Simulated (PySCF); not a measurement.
C4H9FOSi

Input file:

```
{"job": {"kind": "nmr", "xc": "PBE0", "basis": "pcSseg-1"}, "charge": 0, "multiplicity": 1}
C      2.130802    -0.303973     0.201496
C      0.726714    -0.031147     0.719407
C     -0.313907    -0.988802     0.130282
C     -1.671875    -0.294908     0.198126
F     -2.519825    -0.806665    -0.772167
Si    -1.186108     1.554034    -0.037625
O      0.362673     1.302586     0.396757
H      2.429226    -1.317912     0.454180
H      2.833044     0.395647     0.646397
H      2.156967    -0.180472    -0.878226
H      0.718754    -0.109300     1.815218
H     -0.085229    -1.162672    -0.923441
H     -0.299369    -1.946525     0.650614
H     -2.172534    -0.493765     1.151860
H     -1.271022     1.973844    -1.428295
H     -1.845909     2.418973     0.931493
```

Run with:

```sh
OMP_NUM_THREADS=1 python probes_run.py task.json out
```

Geometry: GFN2-xTB.

Theory: PBE0/pcSseg-1, SCF density, gas phase, non-relativistic (PySCF).

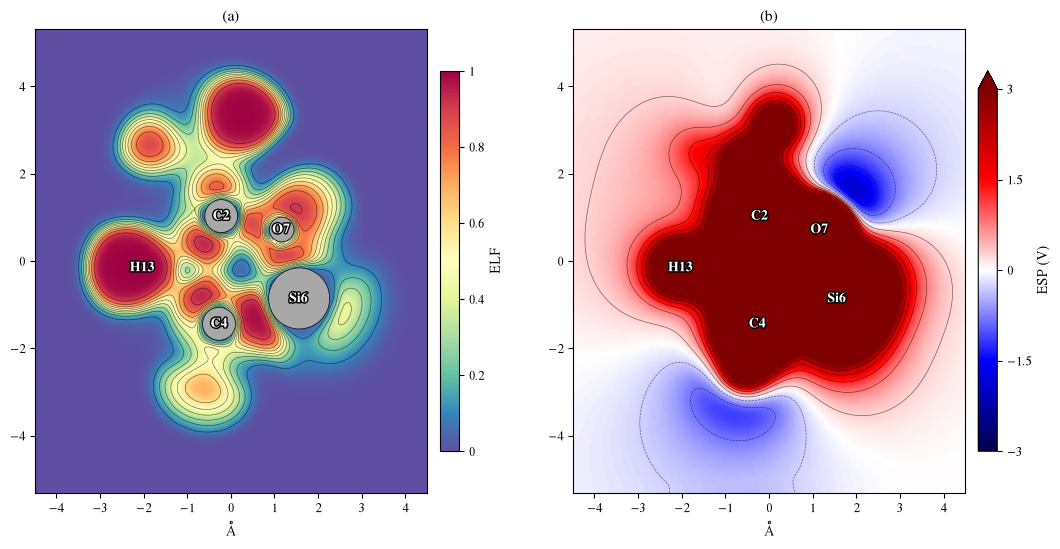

Figure 1. (a) ELF; (b) molecular electrostatic potential on the plane of atoms C2, O7 and Si6. Grey discs cover the atomic cores in the ELF map.

> What do the fields say about this system?

The plane passes through C, Si, O and H nuclei. C–O (1.42 Å): the ELF peaks at about 0.85 between the atoms, as expected for a shared but strongly polarised pair. Si–O (1.63 Å): the ELF peaks at about 0.85 between the atoms: a polar covalent bond. C–Si (1.93 Å): the ELF peaks at about 1 between the atoms: a shared electron pair. The ELF also peaks beside O7, away from the bonds: lone-pair regions. In this plane, outside the dense part of the molecule, the potential is most negative (−1.9 V) near O7.

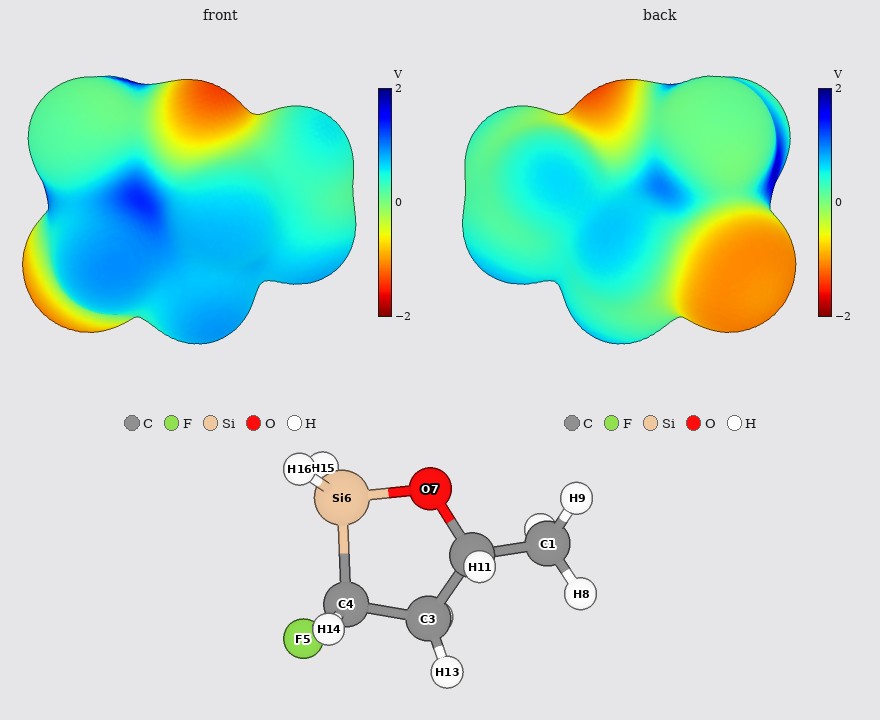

Figure 2. The molecular electrostatic potential painted on the density surface at 0.002 e/bohr³, seen from the front and from behind; the colour scale runs from red (negative) to blue (positive). The bare structure is drawn below in the same view.

> Where is the surface potential most negative and most positive?

The most negative region (about −1.3 V) lies over O7, the most positive (about +1.6 V) over Si6. O7 is a likely acceptor of a hydrogen bond.

> How polar is the molecule by this calculation?

Its dipole moment is 1.43 D.

Time and hardware: a run of the PBE0/pcSseg-1 NMR shielding calculation behind this (16 atoms in its input) needed 16 s of wall time on one thread of AMD EPYC 9R45, with a peak memory of 0.77 GiB. The host was shared with other jobs.
